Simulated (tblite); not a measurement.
## Run report: CH5NOSi, polarizability calculation

CH5NOSi, computed with GFN2-xTB, R-SCC (tblite 0.8.0).

The geometry comes from this level: GFN2-xTB.

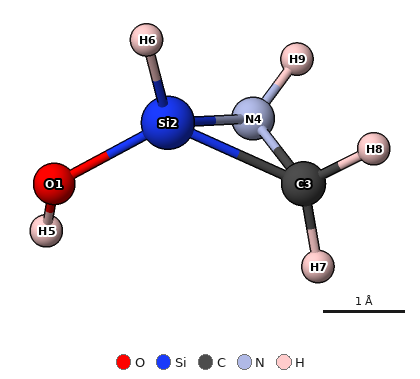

Fig. 1: The structure (ball-and-stick view, seen at a tilt; atoms are numbered from 1 in the order of the input).

Input (calc.py)
```python
# GFN2-xTB finite-field polarizability
import json
import numpy as np
from tblite.interface import Calculator
from tblite.library import ffi
from tblite.interface import symbols_to_numbers

symbols = list(map(str, np.loadtxt("start.xyz", skiprows=2, usecols=0, dtype=str, ndmin=1)))
numbers = np.array(symbols_to_numbers(symbols))
positions = np.loadtxt("start.xyz", skiprows=2, usecols=(1, 2, 3), ndmin=2) / 0.529177210903

def dipole(field):
    tb = Calculator("GFN2-xTB", numbers, positions, charge=0, uhf=0)
    tb.set("verbosity", 0)
    tb.set("accuracy", 0.01)
    tb.add("electric-field", ffi.new("double[3]", list(field)))
    return tb.singlepoint()

F = 0.001  # field step, atomic units
result = dipole([0.0, 0.0, 0.0])
alpha = np.array([(dipole(F * v).get('dipole') - dipole(-F * v).get('dipole')) / (2 * F) for v in np.eye(3)])
print(f"E = {result.get('energy'):.8f} Eh")
print("polarizability tensor (bohr^3)")
for row in alpha:
    print("".join(f"{v:12.4f}" for v in row))
w = np.linalg.eigvalsh((alpha + alpha.T) / 2)
print("principal values", np.round(w, 3), " isotropic %.3f" % w.mean())
out = {k: np.asarray(result.get(k)).tolist() for k in ("energy", "gradient", "charges", "dipole", "orbital-energies", "orbital-occupations")}
out.update(symbols=symbols, positions=(positions * 0.529177210903).tolist(), alpha=alpha.tolist())
json.dump(out, open("results.json", "w"))
```

File start.xyz
```
9

O     -1.884240    -0.399570     0.785650
Si    -0.770510    -0.018660    -0.325990
C      0.897950     0.725910     0.041320
N      0.769920    -0.758900    -0.112150
H     -1.610320    -0.786270     1.613890
H     -1.493370     0.215560    -1.548940
H      1.247790     1.006970     1.028650
H      1.443960     1.242420    -0.738510
H      1.398820    -1.227470    -0.743920
```

Machine: 1 thread of Intel Xeon @ 2.70GHz, 189 GiB of memory available, shared host.

Run as:
```bash
python calc.py
```

What the program printed
```
E = -13.40802974 Eh
polarizability tensor (bohr^3)
     42.5018      1.8075      1.3079
      1.8076     28.0845     -0.3738
      1.3077     -0.3737     32.0443
principal values [27.793 31.967 42.87 ]  isotropic 34.210
```

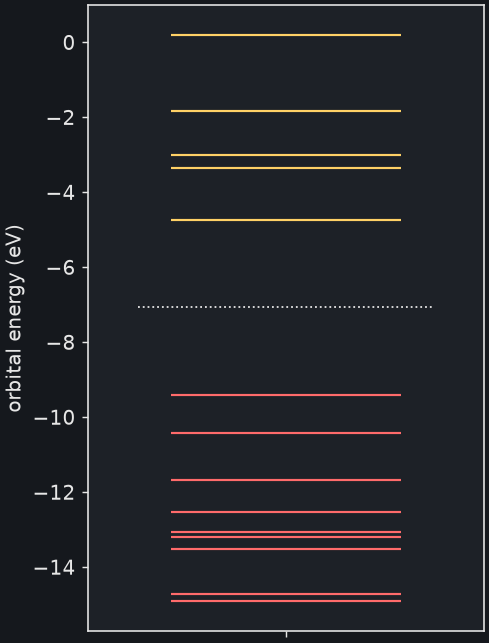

Fig. 2: Orbital energies near the frontier; the dotted line parts filled from empty levels, and levels within 0.02 eV of each other stand side by side. Highest filled −9.40 eV, lowest empty −4.73 eV, 4.67 eV apart.

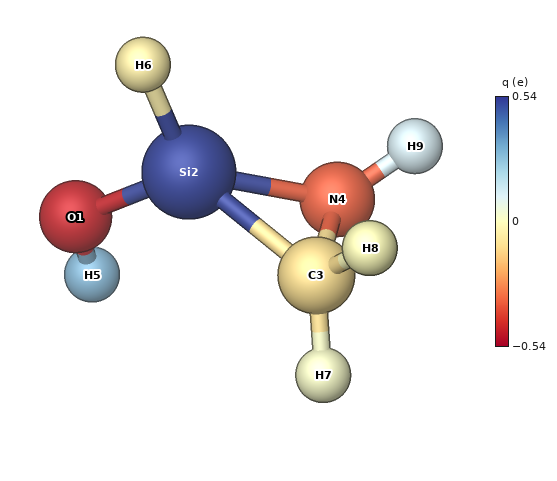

Fig. 3: Mulliken charges, as the colour of each atom (ball-and-stick view, seen at a tilt; atoms are numbered from 1 in the order of the input). By element: O −0.47, Si +0.51, C −0.10, N −0.35 and H −0.05 to +0.31 e.

Results in brief

- outcome: converged
- total energy: −13.408030 hartree
- basis functions: 26
- largest force: 0.032 eV/Å
- HOMO: −9.40 eV
- LUMO: −4.73 eV
- dipole moment: 0.28 D
- peak memory: 0.067 GiB

Cost: the tblite run behind this (9 atoms in its input) took 0.22 s of wall time on one thread of Intel Xeon at 2.7 GHz. The machine was shared, so the time is rough.
